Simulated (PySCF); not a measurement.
## Geometry relaxation, with input and output: C4H9O (charge −1)

System: C4H9O, charge −1.
Method: PBE0-D3(BJ)/ma-def2-SVP geometry optimisation, gas phase (PySCF 2.14.0).

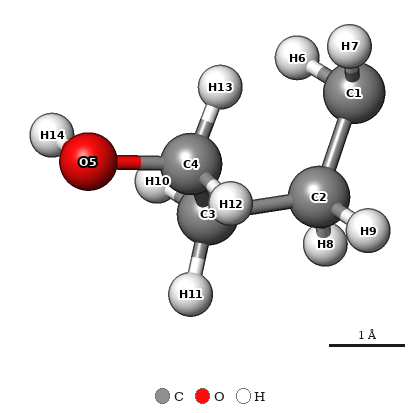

*The starting structure (ball-and-stick view, seen at a tilt; atoms are numbered from 1 in the order of the input).*

Bond lengths as drawn: C–C 1.50 to 1.59 Å, C–H 1.09 to 1.13 Å, C–O 1.43 Å and H–O 0.96 Å.

Input:
```
{"job": {"xc": "PBE0", "basis": "ma-def2-SVP", "d3": "d3bj", "grid": 1, "kind": "geom"}, "charge": -1, "multiplicity": 1}
C     -1.658358     0.135830     0.892863
C     -0.952860    -0.712592    -0.130142
C      0.628441    -0.650498    -0.246348
C      1.088103     0.725816    -0.678297
O      2.503182     0.921448    -0.578493
H     -1.153096    -0.038397     1.887231
H     -1.445006     1.219322     0.660930
H     -1.173931    -1.777219     0.060034
H     -1.340184    -0.484201    -1.136336
H      1.047497    -0.871350     0.744128
H      1.005564    -1.408232    -0.948373
H      0.841784     0.909739    -1.727399
H      0.570906     1.475469    -0.062328
H      2.744062     0.640899     0.311645
```

The first line tells a small driver script what to run in PySCF; the rest is the geometry in Å.

Machine: 1 CPU thread, shared host.

Launch command:
```bash
OMP_NUM_THREADS=1 python <driver script> task.json out
```

What the program printed:
```
step   0  E = -232.56337001  max force = 0.017019
step   1  E = -232.56566682  max force = 0.006154
step   2  E = -232.56607566  max force = 0.005182
step   3  E = -232.56627284  max force = 0.002390
step   4  E = -232.56633606  max force = 0.000793
step   5  E = -232.56634500  max force = 0.000239
optimisation converged
```

Trajectory as extended XYZ (Å, eV, eV/Å), 6 frames, from step=0 to step=5:
```
14
Properties=species:S:1:pos:R:3:forces:R:3 step=0 energy=-6328.37164
C    -1.6584    0.1358    0.8929    0.7173   0.6233   0.3172
C    -0.9529   -0.7126   -0.1301    0.6450  -0.1795   0.1740
C     0.6284   -0.6505   -0.2464   -0.8752   0.5784  -0.1654
C     1.0881    0.7258   -0.6783    0.4844  -0.2687   0.2929
O     2.5032    0.9214   -0.5785   -0.0029  -0.0493   0.0498
H    -1.1531   -0.0384    1.8872   -0.3782  -0.0099  -0.1343
H    -1.4450    1.2193    0.6609   -0.3216  -0.2915   0.1368
H    -1.1739   -1.7772    0.0600   -0.0880  -0.2166  -0.1305
H    -1.3402   -0.4842   -1.1363   -0.1103  -0.0818  -0.2922
H     1.0475   -0.8713    0.7441    0.0781  -0.0645   0.2988
H     1.0056   -1.4082   -0.9484    0.1314  -0.2239  -0.2081
H     0.8418    0.9097   -1.7274   -0.1262   0.0539  -0.2976
H     0.5709    1.4755   -0.0623   -0.1650   0.1022   0.0297
H     2.7441    0.6409    0.3116    0.0111   0.0277  -0.0712
14
Properties=species:S:1:pos:R:3:forces:R:3 step=1 energy=-6328.43414
C    -1.6903    0.2064    0.8314    0.3165  -0.2229   0.1587
C    -0.9609   -0.6332   -0.1913   -0.0896  -0.0210  -0.0609
C     0.5952   -0.6380   -0.2213    0.1018  -0.0427  -0.0445
C     1.1736    0.6893   -0.6620   -0.0576   0.0412  -0.0446
O     2.5878    0.7997   -0.5163   -0.0414  -0.0282  -0.0009
H    -1.4331   -0.1496    1.8561   -0.1473  -0.0365   0.0149
H    -1.3803    1.2652    0.7859   -0.0675   0.2821  -0.0886
H    -1.2663   -1.6952   -0.0800    0.0166   0.0377  -0.0470
H    -1.2803   -0.3533   -1.2222   -0.0006  -0.0528   0.0263
H     0.9593   -0.8673    0.8018   -0.0472   0.0267  -0.0381
H     0.9882   -1.4336   -0.8948   -0.0366   0.0190   0.0481
H     0.9683    0.8556   -1.7347    0.0178  -0.0058   0.0439
H     0.6629    1.4935   -0.1002    0.0259   0.0147   0.0030
H     2.7854    0.5417    0.3893    0.0091  -0.0115   0.0296
14
Properties=species:S:1:pos:R:3:forces:R:3 step=2 energy=-6328.44526
C    -1.6797    0.2019    0.8374    0.2665   0.0217   0.0730
C    -0.9562   -0.6357   -0.1921   -0.0890   0.0547   0.0572
C     0.5986   -0.6354   -0.2291    0.0266   0.0028  -0.0199
C     1.1768    0.6929   -0.6649   -0.0167  -0.0040   0.0075
O     2.5902    0.7914   -0.5107    0.0222   0.0046   0.0006
H    -1.4491   -0.1474    1.8705   -0.0862  -0.0206  -0.0652
H    -1.4110    1.2802    0.7814   -0.0922  -0.0534  -0.0585
H    -1.2542   -1.6984   -0.0810   -0.0088  -0.0035  -0.0069
H    -1.2851   -0.3632   -1.2207   -0.0076  -0.0043   0.0075
H     0.9597   -0.8627    0.7936   -0.0143   0.0093   0.0007
H     0.9892   -1.4323   -0.8997   -0.0033   0.0051   0.0012
H     0.9777    0.8640   -1.7367    0.0095  -0.0006  -0.0023
H     0.6713    1.4992   -0.1013   -0.0013  -0.0081   0.0046
H     2.7812    0.5267    0.3950   -0.0054  -0.0037   0.0003
14
Properties=species:S:1:pos:R:3:forces:R:3 step=3 energy=-6328.45063
C    -1.6695    0.1976    0.8403    0.1229   0.0892   0.0087
C    -0.9529   -0.6356   -0.1904   -0.0681   0.0361   0.0510
C     0.6023   -0.6326   -0.2353   -0.0014   0.0032   0.0001
C     1.1833    0.6957   -0.6653   -0.0006  -0.0140   0.0136
O     2.5970    0.7869   -0.5055    0.0173   0.0134   0.0024
H    -1.4671   -0.1475    1.8767   -0.0287  -0.0133  -0.0277
H    -1.4474    1.2846    0.7696   -0.0538  -0.0910  -0.0181
H    -1.2478   -1.6989   -0.0786    0.0034  -0.0223   0.0035
H    -1.2919   -0.3666   -1.2160    0.0070   0.0153  -0.0168
H     0.9611   -0.8598    0.7875    0.0068  -0.0076   0.0146
H     0.9910   -1.4292   -0.9060    0.0060  -0.0077  -0.0162
H     0.9895    0.8725   -1.7366    0.0006   0.0016  -0.0148
H     0.6796    1.5003   -0.0979   -0.0086  -0.0018   0.0039
H     2.7822    0.5141    0.3992   -0.0029  -0.0011  -0.0042
14
Properties=species:S:1:pos:R:3:forces:R:3 step=4 energy=-6328.45235
C    -1.6619    0.1988    0.8394    0.0265   0.0293  -0.0075
C    -0.9507   -0.6345   -0.1898   -0.0408   0.0073   0.0140
C     0.6054   -0.6342   -0.2378    0.0100   0.0029   0.0115
C     1.1865    0.6955   -0.6626    0.0078  -0.0043   0.0070
O     2.6004    0.7879   -0.5009    0.0028   0.0072   0.0018
H    -1.4803   -0.1449    1.8777   -0.0029  -0.0063  -0.0016
H    -1.4707    1.2873    0.7595   -0.0142  -0.0251  -0.0045
H    -1.2447   -1.6988   -0.0788    0.0016  -0.0055   0.0037
H    -1.2903   -0.3642   -1.2153    0.0092   0.0081  -0.0088
H     0.9637   -0.8647    0.7847    0.0082  -0.0085   0.0018
H     0.9922   -1.4295   -0.9117   -0.0008  -0.0016  -0.0097
H     0.9940    0.8771   -1.7337   -0.0012  -0.0014  -0.0046
H     0.6812    1.4966   -0.0913   -0.0055  -0.0020  -0.0012
H     2.7845    0.5091    0.4022   -0.0006   0.0001  -0.0019
14
Properties=species:S:1:pos:R:3:forces:R:3 step=5 energy=-6328.45259
C    -1.6601    0.2003    0.8374   -0.0012  -0.0009  -0.0029
C    -0.9503   -0.6337   -0.1904   -0.0123   0.0013  -0.0010
C     0.6071   -0.6360   -0.2378    0.0088   0.0001   0.0083
C     1.1880    0.6946   -0.6597    0.0042   0.0006   0.0012
O     2.6017    0.7898   -0.4978   -0.0040   0.0007   0.0018
H    -1.4864   -0.1435    1.8765    0.0019   0.0004   0.0006
H    -1.4788    1.2889    0.7546   -0.0011   0.0005  -0.0005
H    -1.2453   -1.6981   -0.0806    0.0010   0.0011   0.0013
H    -1.2868   -0.3614   -1.2166    0.0054   0.0014  -0.0016
H     0.9658   -0.8700    0.7839    0.0024  -0.0054  -0.0026
H     0.9923   -1.4299   -0.9145   -0.0038   0.0007  -0.0038
H     0.9953    0.8778   -1.7308    0.0005  -0.0010  -0.0001
H     0.6807    1.4936   -0.0872   -0.0022   0.0003  -0.0012
H     2.7862    0.5091    0.4046    0.0004   0.0002   0.0006
```

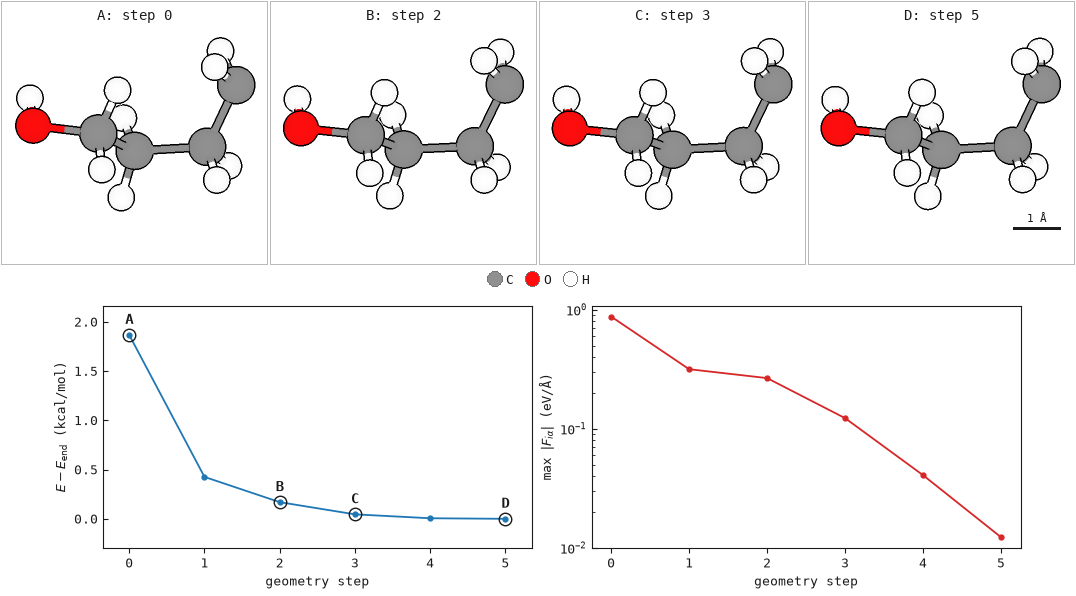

*Frames of the relaxation (ball-and-stick view, seen at a tilt) above the curves, on which the letters mark them (steps are counted from 0).*

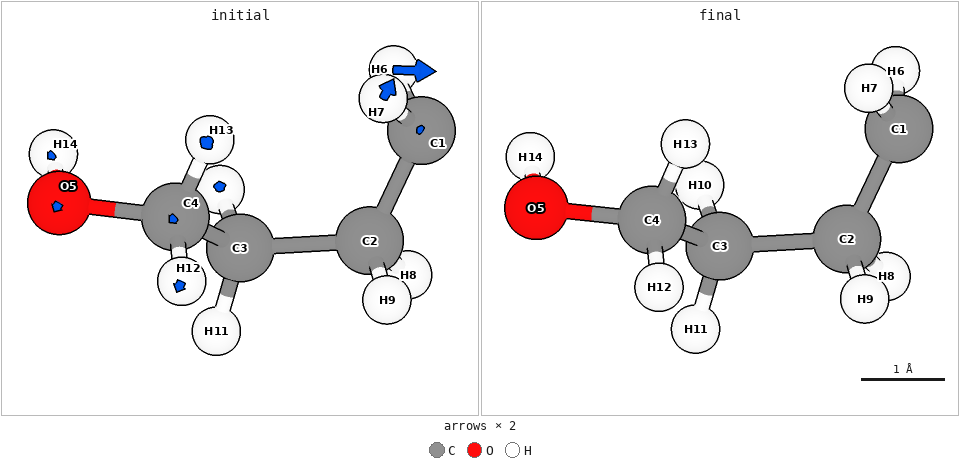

*Before (left) and after (right) the relaxation, at one scale (ball-and-stick view, seen at a tilt). The blue arrows give the displacements, magnified 2 times.*

After 5 geometry steps the energy has fallen by 1.87 kcal/mol. Largest force component: 0.88 eV/Å at the start, 0.012 eV/Å at the end. The atom that moves furthest after the best rigid fit is H6 (0.28 Å). Largest moves by element: H 0.28 Å, O 0.07 Å, C 0.06 Å. Among the contacts that change: C2–C3 1.587 → 1.558 Å, C1–H6 1.129 → 1.108 Å, C4–H12 1.093 → 1.104 Å, C2–H8 1.104 → 1.110 Å. Among the angles that change: C2–C1–H7 108.2° → 114.7°, H6–C1–H7 104.2° → 110.5°, C2–C1–H6 107.6° → 113.3°. (Atoms are counted from 1 in the order of the input.)

Key numbers:

| quantity | value |
| --- | --- |
| outcome | converged |
| total energy | −232.566345 hartree |
| point group | C1 |
| wall time | 50 s |
| peak memory | 0.52 GiB |

Hardware used: one thread of Arm Neoverse N1. The machine was shared with other jobs.
